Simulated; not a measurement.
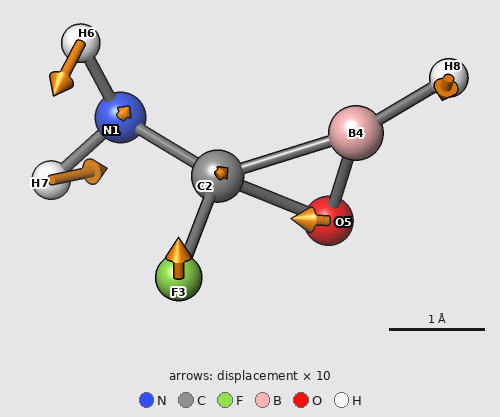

A relaxation of CH$_{3}$BFNO. The starting structure is drawn; orange arrows show the displacements, 10 times their true length. The two geometries are superimposed by the best rigid fit.

Style: ball-and-stick. Shown from a free direction.

The start comes from PBE-D4/def2-SVP.

All numbers below come from RKS PBE0-D4/def2-TZVP. Set-up: force threshold 0.005 eV/Å; at most 150 steps.

Question: Which element moves most?

Answer: Hydrogen: up to 0.082 Å, against 0.048 Å for fluorine.

Question: Describe the change and its energy.

Answer: After 8 accepted moves (9 points after the start) the energy has fallen by 1.04 kcal/mol. The largest force component goes from 1 to 0.0029 eV/Å. The line search rejected the trial step at point 8 of the run, counted from 0. The atom that moves furthest after the best rigid fit is H7 (0.082 Å). Largest moves by element: H 0.082 Å, F 0.048 Å, O 0.045 Å, N 0.018 Å, C 0.016 Å, B 0.006 Å. Some distances before and after: C2–O5 1.514 → 1.462 Å, B4–H8 1.204 → 1.182 Å, C2–B4 1.528 → 1.510 Å, N1–H7 1.028 → 1.013 Å. The run took 31 s on 2 threads of AMD EPYC 7B13, on a shared host.
